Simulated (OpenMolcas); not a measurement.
**A workflow on [NH2]− (SMILES [NH2-])**

Wanted: a single-point energy (UHF/3-21G), then the energy (CASSCF(2,2)/3-21G), then a single-point energy (CASPT2(2,2)/3-21G), then a single-point energy (SC-NEVPT2(2,2)/3-21G), then a single-point energy (MRCI(2,2)/3-21G) of [NH2]−. 

The results are computed with OpenMolcas 26.06.

### Step 1. The system as given

[NH2]− has 3 atoms, charge -1, and is taken as a singlet. As SMILES, `[NH2-]`. The N1–H3 distance was set to 1.798 Å, away from the relaxed value. At this shape a bond of the SMILES string is far longer than usual.

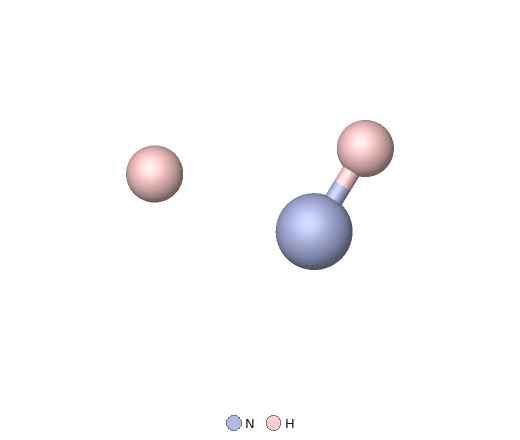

Viewed from a chosen angle; nitrogen light blue, hydrogen pink.

### Step 2. A single-point energy at UHF/3-21G (run 1)

Contents of step1.inp:

```
* H2N Hartree-Fock

&GATEWAY
 BASLIB = $CurrDir
 COORD
 3
 angstrom
 N        0.949655       0.093415       0.538768
 H        0.732955       1.097615       0.526068
 H       -0.467700      -0.598200      -0.324700
 BASIS = 3-21G
 GROUP = NoSym

&SEWARD

&SCF
 UHF
 CHARGE = -1
 SCRAMBLE = 0.25
 PRORBITALS = 1 1
```

The basis set 3-21G is read from a file made from the Basis Set Exchange's data (not shown).

On the command line:

```console
export MOLCAS_MEM=1860
pymolcas step1.inp > step1.log
```

The log of the run:

```text
--- Start Module: gateway ---
[...]
--- Stop Module: gateway /rc=_RC_ALL_IS_WELL_ ---
--- Start Module: seward ---
[...]
      Basis functions           13
--- Stop Module: seward /rc=_RC_ALL_IS_WELL_ ---
--- Start Module: scf ---
[...]
       Convergence after  45 Iterations
[...]
::    Total SCF energy                                -55.0604373872
[...]
      Total spin, S                                     0.3454200653
[...]
      Total electronic charge=   10.000000
      Total            charge=   -1.000000
[...]
      Dipole Moment (debye):
      Origin of the operator (angstrom)=    0.8468    0.1131    0.4836
                   X=  1.0297E+00               Y=  1.8393E+00               Z=  7.6771E-01           Total=  2.2434E+00
      Center of Charge (angstrom)
[...]
--- Stop Module: scf /rc=_RC_ALL_IS_WELL_ ---
[...]
```

Run time: 2.4 s. Hardware: 1 thread of Arm Neoverse V1, shared host; peak memory 0.37 GiB.

### Step 3. A single-point energy at CASSCF(2,2)/3-21G (run 2)

Contents of step2.inp:

```
&GATEWAY
 BASLIB=$CurrDir
 COORD
 3
 angstrom
 N        0.949655       0.093415       0.538768
 H        0.732955       1.097615       0.526068
 H       -0.467700      -0.598200      -0.324700
 BASIS=3-21G
 GROUP=NoSym

&SEWARD

&RASSCF
 FILEORB=$CurrDir/step1.UnaOrb
 SPIN=1
 NACTEL=2 0 0
 INACTIVE=4
 RAS2=2
 ORBLISTING=Nothing
 ORBAPPEAR=Compact
```

The basis set 3-21G is read from a file made from the Basis Set Exchange's data (not shown).

On the command line:

```console
export MOLCAS_MEM=1860
pymolcas step2.inp > step2.log
```

The log of the run:

```text
--- Start Module: gateway ---
[...]
--- Stop Module: gateway /rc=_RC_ALL_IS_WELL_ ---
--- Start Module: seward ---
[...]
      Basis functions           13
--- Stop Module: seward /rc=_RC_ALL_IS_WELL_ ---
--- Start Module: rasscf ---
[...]
      Number of active orbitals                  2
[...]
      Spin quantum number                      0.0
[...]
      Active orbitals                            2
[...]
      Number of CSFs                             3
[...]
      Number of root(s) required                 1
[...]
      Convergence after 16 iterations
[...]
      printout of CI-coefficients larger than  0.05 for root  1
      energy=     -55.092814
      conf/sym  11     Coeff  Weight
             1  20   0.96180 0.92505
             3  02  -0.27376 0.07495
      Natural orbitals and occupation numbers for root  1
      sym 1:   1.850109   0.149891
      ************************************************************************************************************************
      *                                                    Final results                                                     *
[...]
::    RASSCF root number  1 Total energy:    -55.09281407
[...]
      Total electronic charge=   10.000000
      Total            charge=   -1.000000
[...]
      Dipole Moment (debye):
      Origin of the operator (angstrom)=    0.8468    0.1131    0.4836
                   X=  8.5783E-01               Y=  1.7496E+00               Z=  6.6568E-01           Total=  2.0591E+00
      Center of Charge (angstrom)
[...]
--- Stop Module: rasscf /rc=_RC_ALL_IS_WELL_ ---
[...]
```

Run time: 1.8 s. Hardware: 1 thread of Arm Neoverse V1, shared host; peak memory 0.37 GiB.

### Step 4. A single-point energy at CASPT2(2,2)/3-21G (run 3)

Contents of step3.input:

```
&gateway
baslib=$CurrDir
coord
3
angstrom
N        0.949655       0.093415       0.538768
H        0.732955       1.097615       0.526068
H       -0.467700      -0.598200      -0.324700
basis=3-21G
group=NoSym
&seward
&rasscf
fileorb=$CurrDir/step2.RasOrb
spin=1
nactel=2 0 0
inactive=4
ras2=2
orblisting=Nothing
orbappear=Compact
&caspt2
imaginary=0.1
frozen=1
```

The basis set 3-21G is read from a file made from the Basis Set Exchange's data (not shown).

On the command line:

```console
export MOLCAS_MEM=1860
pymolcas step3.input > step3.log
```

The log of the run:

```text
--- Start Module: gateway ---
[...]
--- Stop Module: gateway /rc=_RC_ALL_IS_WELL_ ---
[...]
      Basis functions           13
[...]
--- Start Module: rasscf ---
[...]
      Number of active orbitals                  2
[...]
      Spin quantum number                      0.0
[...]
      Active orbitals                            2
[...]
      Number of CSFs                             3
[...]
      Number of root(s) required                 1
[...]
      Convergence after  4 iterations
[...]
      printout of CI-coefficients larger than  0.05 for root  1
      energy=     -55.092814
      conf/sym  11     Coeff  Weight
             1  20   0.96180 0.92506
             3  02  -0.27376 0.07494
      Natural orbitals and occupation numbers for root  1
      sym 1:   1.850110   0.149890
      ************************************************************************************************************************
      *                                                    Final results                                                     *
[...]
::    RASSCF root number  1 Total energy:    -55.09281407
[...]
      Total electronic charge=   10.000000
      Total            charge=   -1.000000
[...]
      Dipole Moment (debye):
      Origin of the operator (angstrom)=    0.8468    0.1131    0.4836
                   X=  8.5785E-01               Y=  1.7496E+00               Z=  6.6569E-01           Total=  2.0592E+00
      Center of Charge (angstrom)
[...]
--- Stop Module: rasscf /rc=_RC_ALL_IS_WELL_ ---
--- Start Module: caspt2 ---
[...]
      E2 (Variational):          -0.0817378866
      Total energy:             -55.1745519554
[...]
      Reference weight:           0.97375
[...]
::    CASPT2 Root  1     Total energy:    -55.17455196
[...]
--- Stop Module: caspt2 /rc=_RC_ALL_IS_WELL_ ---
[...]
```

Wall time 1.7 s (1 thread of Arm Neoverse V1, shared host); peak memory 0.37 GiB.

### Step 5. The energy at SC-NEVPT2(2,2)/3-21G (run 4)

Contents of step4.input:

```
>>> EXPORT MOLCAS_PRINT=2

&GATEWAY
 BasLib = $CurrDir
 Coord
 3
 angstrom
 N        0.949655       0.093415       0.538768
 H        0.732955       1.097615       0.526068
 H       -0.467700      -0.598200      -0.324700
 Basis = 3-21G
 Group = NoSym

&SEWARD

&RASSCF
 FileOrb = $CurrDir/step2.RasOrb
 Spin = 1
 Nactel = 2 0 0
 Inactive = 4
 Ras2 = 2
 OrbListing = Nothing
 OrbAppear = Compact

&CASPT2
 SC-NEVPT2
 Frozen = 1
```

The basis set 3-21G is read from a file made from the Basis Set Exchange's data (not shown).

On the command line:

```console
export MOLCAS_MEM=1860
pymolcas step4.input > step4.log
```

The log of the run:

```text
--- Start Module: gateway ---
[...]
--- Stop Module: gateway /rc=_RC_ALL_IS_WELL_ ---
[...]
      Basis functions           13
[...]
--- Start Module: rasscf ---
[...]
      Number of active orbitals                  2
[...]
      Spin quantum number                      0.0
[...]
      Active orbitals                            2
[...]
      Number of CSFs                             3
[...]
      Number of root(s) required                 1
[...]
      Convergence after  4 iterations
[...]
      printout of CI-coefficients larger than  0.05 for root  1
      energy=     -55.092814
      conf/sym  11     Coeff  Weight
             1  20   0.96180 0.92506
             3  02  -0.27376 0.07494
      Natural orbitals and occupation numbers for root  1
      sym 1:   1.850110   0.149890
      ************************************************************************************************************************
      *                                                    Final results                                                     *
[...]
::    RASSCF root number  1 Total energy:    -55.09281407
[...]
      Total electronic charge=   10.000000
      Total            charge=   -1.000000
[...]
      Dipole Moment (debye):
      Origin of the operator (angstrom)=    0.8468    0.1131    0.4836
                   X=  8.5785E-01               Y=  1.7496E+00               Z=  6.6569E-01           Total=  2.0592E+00
      Center of Charge (angstrom)
[...]
--- Stop Module: rasscf /rc=_RC_ALL_IS_WELL_ ---
--- Start Module: caspt2 ---
[...]
      E2 (Variational):          -0.0814575454
[...]
      E2 (Variational):          -0.0814368579
      Total energy:             -55.1742509267
[...]
      Reference weight:           0.97396
[...]
::    SC-NEVPT2 Root  1     Total energy:    -55.17425093
[...]
--- Stop Module: caspt2 /rc=_RC_ALL_IS_WELL_ ---
[...]
```

Wall time 1.7 s (1 thread of Arm Neoverse V1, shared host); peak memory 0.37 GiB.

### Step 6. The energy at MRCI(2,2)/3-21G (run 5)

Contents of step5.input:

```
&GATEWAY
BasLib=$CurrDir
Coord
3
angstrom
N        0.949655       0.093415       0.538768
H        0.732955       1.097615       0.526068
H       -0.467700      -0.598200      -0.324700
Basis=3-21G
Group=NoSym
&SEWARD
&RASSCF
FileOrb=$CurrDir/step2.RasOrb
Spin=1
Nactel=2 0 0
Inactive=4
Ras2=2
OrbListing=Nothing
OrbAppear=Compact
&MOTRA
LumOrb
Frozen=1
&GUGA
Electrons=8
Spin=1
Inactive=3
Active=2
CIAll=1
&MRCI
SDCI
```

The basis set 3-21G is read from a file made from the Basis Set Exchange's data (not shown).

On the command line:

```console
export MOLCAS_MEM=1860
pymolcas step5.input > step5.log
```

The log of the run:

```text
--- Start Module: gateway ---
[...]
--- Stop Module: gateway /rc=_RC_ALL_IS_WELL_ ---
[...]
      Basis functions           13
[...]
      Number of active orbitals                  2
[...]
      Spin quantum number                      0.0
[...]
      Active orbitals                            2
[...]
      Number of CSFs                             3
[...]
      Number of root(s) required                 1
[...]
      Convergence after  4 iterations
[...]
      printout of CI-coefficients larger than  0.05 for root  1
      energy=     -55.092814
      conf/sym  11     Coeff  Weight
             1  20   0.96180 0.92506
             3  02  -0.27376 0.07494
      Natural orbitals and occupation numbers for root  1
      sym 1:   1.850110   0.149890
      ************************************************************************************************************************
      *                                                    Final results                                                     *
[...]
::    RASSCF root number  1 Total energy:    -55.09281407
[...]
      Dipole Moment (debye):
      Origin of the operator (angstrom)=    0.8468    0.1131    0.4836
                   X=  8.5785E-01               Y=  1.7496E+00               Z=  6.6569E-01           Total=  2.0592E+00
      Center of Charge (angstrom)
[...]
--- Start Module: guga ---
[...]
--- Stop Module: guga /rc=_RC_ALL_IS_WELL_ ---
[...]
       (But an ACPF correction will be computed)
       USE THE DEFAULT ACPF G-VALUE GFAC=  0.25000000000000000
[...]
                      CI ENERGY:   -55.18317218
[...]
                ACPF CORRECTION:    -0.00248656
[...]
      Total electronic charge=   10.000000
      Total            charge=   -1.000000
[...]
     ACPF CORRECTION:     -0.00248656
[...]
  CI State   1     Total energy:    -55.18317218     QDav:     -0.00334611     QACPF:     -0.00248656
[...]
```

Run time: 1.8 s. Hardware: 1 thread of Arm Neoverse V1, shared host; peak memory 0.37 GiB.

### Step 7. Outcome

```
                                                               quantity         value
                                         run 1, UHF/3-21G: total energy  -55.06044 Eh
                                          run 1, UHF/3-21G: HOMO energy      -0.09 eV
                                          run 1, UHF/3-21G: LUMO energy      12.07 eV
run 1, UHF/3-21G: HOMO–LUMO gap (to an unbound level, set by the basis)      12.16 eV
                                                 run 1, UHF/3-21G: ⟨S²⟩         0.465
                                 run 2, CASSCF(2,2)/3-21G: total energy  -55.09281 Eh
                                 run 3, CASPT2(2,2)/3-21G: total energy  -55.17455 Eh
                              run 4, SC-NEVPT2(2,2)/3-21G: total energy  -55.17425 Eh
                                   run 5, MRCI(2,2)/3-21G: total energy  -55.18317 Eh
```

⟨S²⟩ (run 1, UHF/3-21G) is 0.46 where a pure singlet has 0.00: the reference is spin-contaminated. Mulliken charges (run 1, UHF/3-21G) run from -0.76 on N1 to +0.06 on H2; they depend strongly on the basis. Mulliken charges (run 3, CASPT2(2,2)/3-21G) of the CASSCF density run from -0.77 on N1 to +0.06 on H2; they depend strongly on the basis. Mulliken charges (run 4, SC-NEVPT2(2,2)/3-21G) of the CASSCF density run from -0.77 on N1 to +0.06 on H2.
